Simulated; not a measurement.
InSiH₆O₂Cl: several calculations on one system

**1. Relaxation**

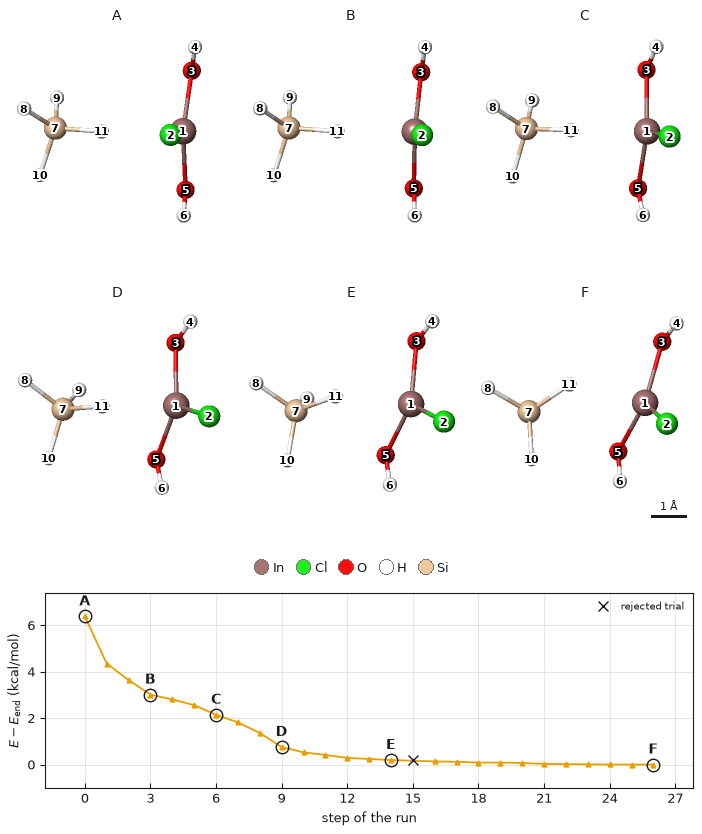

Frames of a relaxation of InSiH6O2Cl, marked on the history of the run. Style: ball-and-stick. Shown from a free direction.

The run was meant to prepare an end point of a later path (reaction) calculation, from a guessed geometry; whether the relaxed structure still is that end point isn't judged here.

Level of theory: RKS r2SCAN-D4/def2-SVP.

Input
```yaml
crystal:
  periodic: [false, false, false]
  atoms:
    - { symbol: In, position_ang: [-0.010487, -0.465484, -0.13738] }
    - { symbol: Cl, position_ang: [0.04633, -0.899115, 2.240515] }
    - { symbol: O, position_ang: [1.693837, -0.395798, -1.154312] }
    - { symbol: H, position_ang: [2.42459, -0.689394, -0.592502] }
    - { symbol: O, position_ang: [-1.782081, -0.238862, -1.004728] }
    - { symbol: H, position_ang: [-2.485766, -0.398794, -0.357295] }
    - { symbol: Si, position_ang: [0.10916, 3.001492, 1.224099] }
    - { symbol: H, position_ang: [0.752578, 3.53952, 2.455751] }
    - { symbol: H, position_ang: [0.915, 3.358511, 0.021391] }
    - { symbol: H, position_ang: [-1.276298, 3.532054, 1.082365] }
    - { symbol: H, position_ang: [0.049736, 1.52887, 1.357096] }
basis:
  gaussian: { orbitals: def2-SVP }
hamiltonian:
  xc: r2scan
  dispersion: d4
relax:
  f_tol: 0.03
  max_steps: 50
```

Command:
```bash
dft run input.yaml --threads 4 --pin off --max-ram 5120MiB --backend cpu --events-out ev --progress --plain --runs-dir out
```

**What happens along the run?**

The largest moves after the best rigid fit, 1.12 Å, are those of O5 and H9. Largest moves by element: O 1.12 Å, H 1.12 Å, Cl 0.89 Å, Si 0.30 Å, In 0.30 Å. Among the contacts that change: In1–Si7 3.727 → 3.399 Å, In1–H11 2.493 → 2.295 Å, In1–Cl2 2.418 → 2.359 Å, Si7–H11 1.480 → 1.517 Å. Among the angles between lasting bonds that change: H9–Si7–H10 109.9° → 113.8°, H8–Si7–H11 107.6° → 104.3°. After 25 accepted moves (26 points after the start) the energy has fallen by 6.38 kcal/mol. Largest force component: 0.66 eV/Å at the start, 0.02 eV/Å at the end. The line search rejected the trial step at point 15 of the run, counted from 0. Cost: 77 s on 4 threads of Arm Neoverse V2 (shared host), peak memory 0.2 GiB. From step 0 to 3: Cl2 moves most (0.52 Å), energy −3.37 kcal/mol. From step 3 to 6: Cl2 moves most (0.40 Å), energy −0.87 kcal/mol. From step 6 to 9: H9 moves most (0.57 Å), energy −1.39 kcal/mol. From step 9 to 14: H atoms move most (0.34 Å), energy −0.56 kcal/mol. From step 14 to 26: H atoms move most (0.48 Å), energy −0.20 kcal/mol.

```json
{"step": "0", "E − E(0), kcal/mol": "0.00", "largest force component, eV/Å": "0.6648", "note": ""}
{"step": "1", "E − E(0), kcal/mol": "-2.03", "largest force component, eV/Å": "0.1662", "note": ""}
{"step": "2", "E − E(0), kcal/mol": "-2.74", "largest force component, eV/Å": "0.1525", "note": ""}
{"step": "3", "E − E(0), kcal/mol": "-3.37", "largest force component, eV/Å": "0.2051", "note": ""}
{"step": "4", "E − E(0), kcal/mol": "-3.57", "largest force component, eV/Å": "0.2609", "note": ""}
{"step": "5", "E − E(0), kcal/mol": "-3.82", "largest force component, eV/Å": "0.2297", "note": ""}
{"step": "6", "E − E(0), kcal/mol": "-4.23", "largest force component, eV/Å": "0.2927", "note": ""}
{"step": "7", "E − E(0), kcal/mol": "-4.56", "largest force component, eV/Å": "0.2783", "note": ""}
{"step": "8", "E − E(0), kcal/mol": "-5.02", "largest force component, eV/Å": "0.2655", "note": ""}
{"step": "9", "E − E(0), kcal/mol": "-5.62", "largest force component, eV/Å": "0.2216", "note": ""}
{"step": "10", "E − E(0), kcal/mol": "-5.85", "largest force component, eV/Å": "0.2099", "note": ""}
{"step": "11", "E − E(0), kcal/mol": "-5.96", "largest force component, eV/Å": "0.1585", "note": ""}
{"step": "12", "E − E(0), kcal/mol": "-6.09", "largest force component, eV/Å": "0.0446", "note": ""}
{"step": "13", "E − E(0), kcal/mol": "-6.13", "largest force component, eV/Å": "0.0742", "note": ""}
{"step": "14", "E − E(0), kcal/mol": "-6.19", "largest force component, eV/Å": "0.0860", "note": ""}
{"step": "15", "E − E(0), kcal/mol": "-6.16", "largest force component, eV/Å": "0.2306", "note": "rejected"}
{"step": "16", "E − E(0), kcal/mol": "-6.24", "largest force component, eV/Å": "0.0771", "note": ""}
{"step": "17", "E − E(0), kcal/mol": "-6.26", "largest force component, eV/Å": "0.1336", "note": ""}
{"step": "18", "E − E(0), kcal/mol": "-6.29", "largest force component, eV/Å": "0.0706", "note": ""}
{"step": "19", "E − E(0), kcal/mol": "-6.29", "largest force component, eV/Å": "0.0688", "note": ""}
{"step": "20", "E − E(0), kcal/mol": "-6.31", "largest force component, eV/Å": "0.0507", "note": ""}
{"step": "21", "E − E(0), kcal/mol": "-6.35", "largest force component, eV/Å": "0.0676", "note": ""}
{"step": "22", "E − E(0), kcal/mol": "-6.36", "largest force component, eV/Å": "0.0420", "note": ""}
{"step": "23", "E − E(0), kcal/mol": "-6.37", "largest force component, eV/Å": "0.0394", "note": ""}
{"step": "24", "E − E(0), kcal/mol": "-6.38", "largest force component, eV/Å": "0.0344", "note": ""}
{"step": "25", "E − E(0), kcal/mol": "-6.38", "largest force component, eV/Å": "0.0249", "note": ""}
{"step": "26", "E − E(0), kcal/mol": "-6.38", "largest force component, eV/Å": "0.0199", "note": ""}
```

Limits of the set-up: the start holds two separate molecules, 2.5 Å apart at their closest, whose relative position is a soft coordinate.

**2. Relaxation**

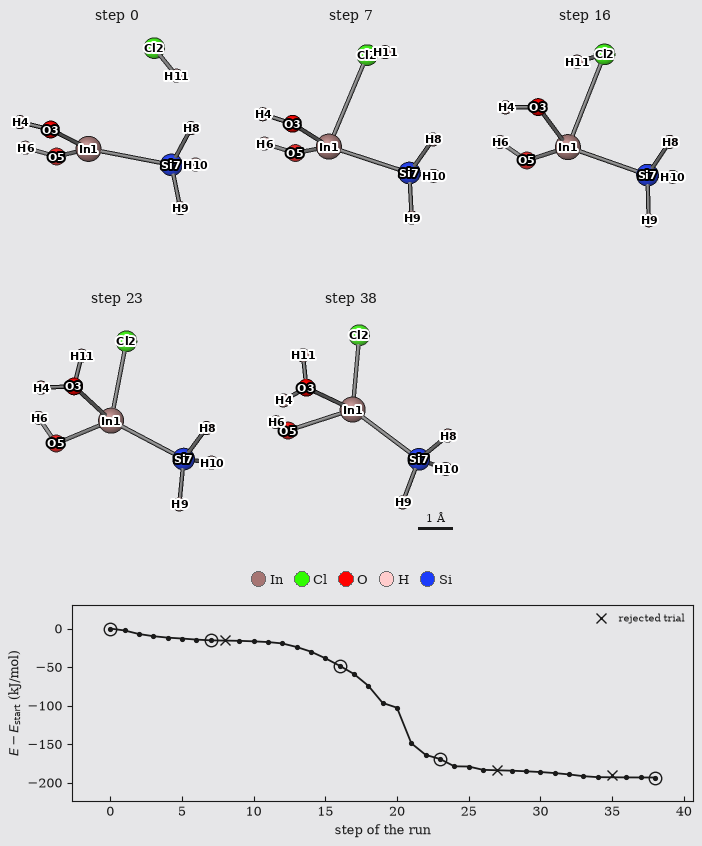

Frames of a relaxation of InSiH6O2Cl, marked on the history of the run. The picture is a ball-and-stick view, seen face on.

The run was meant to prepare an end point of a later path (reaction) calculation, from a guessed geometry; whether the relaxed structure still is that end point isn't judged here.

Theory: RKS r2SCAN-D4/def2-SVP. (no spin polarisation; force threshold 0.03 eV/Å; at most 50 steps)

> Describe the path.

The atom that moves furthest after the best rigid fit is H11 (3.37 Å). Largest moves by element: H 3.37 Å, In 1.19 Å, Cl 1.11 Å, O 1.01 Å, Si 0.53 Å. Among the contacts that change: O3–H11 4.290 → 0.970 Å, Cl2–H11 1.335 → 3.127 Å, In1–Cl2 3.635 → 2.392 Å, In1–O3 2.011 → 2.325 Å. New bonds form, among them: In1–Cl2 (3.63 → 2.39 Å), O3–H11 (4.29 → 0.97 Å). Bonds break, among them: Cl2–H11 (1.34 → 3.13 Å). Among the angles between lasting bonds that change: O3–In1–O5 116.6° → 71.0°, In1–O3–H4 113.5° → 80.4°, O3–In1–Si7 120.4° → 115.7°. After 35 accepted moves (38 points after the start) the energy has fallen by 193.2 kJ/mol. The largest force component goes from 0.95 to 0.015 eV/Å. The line search rejected the trial steps at points 8, 27, 35 of the run, counted from 0. From step 0 to 7: H11 moves most (1.05 Å), energy −15.3 kJ/mol. From step 7 to 16: H11 moves most (1.24 Å), energy −32.9 kJ/mol. From step 16 to 23: H11 moves most (0.92 Å), energy −121.0 kJ/mol. From step 23 to 38: H4 moves most (0.82 Å), energy −24.0 kJ/mol.

**3. Path**

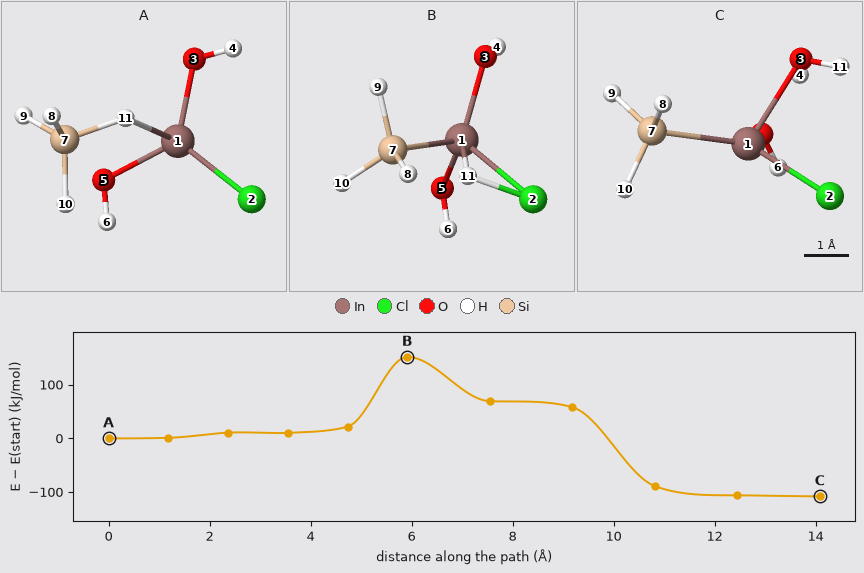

NEB run on InSiH₆O₂Cl, made up at the start of InH$_{2}$O$_{2}$Cl and SiH4. Images are numbered from 0 (start) to 10 (end). Frames A to C are images 0, 5, 10. Style: ball-and-stick. Shown at a tilt.

Method: RKS r2SCAN-D4/def2-SVP. Run with 9 movable images; climbing image; force threshold 0.03 eV/Å; iteration limit 60; starting path through a guess of the saddle point.

### What happens along the path, and what is the barrier?

Breaking: Si7–H11 (1.52 → 1.87 at the top → 4.76 Å). Forming: In1–Si7 (3.40 → 2.79 at the top → 2.55 Å), O3–H11 (3.17 → 3.41 at the top → 0.97 Å). Forward barrier 151.8 kJ/mol, backward barrier 259.8 kJ/mol, with image 5 at the top; the reaction energy is −108.0 kJ/mol. The band converged in 40 iterations. The largest component of the band force went from 13 to 0.019 eV/Å. The climbing image converged on the top of the path. Its vibrational analysis gives 2 imaginary modes over 30i cm⁻¹, so it isn't confirmed as a transition state.

Limits of the set-up: the start holds two separate molecules, 2.3 Å apart at their closest, whose relative position is a soft coordinate.

Cost: 16 min on 4 threads of Arm Neoverse V2 (shared host), peak memory 0.23 GiB.
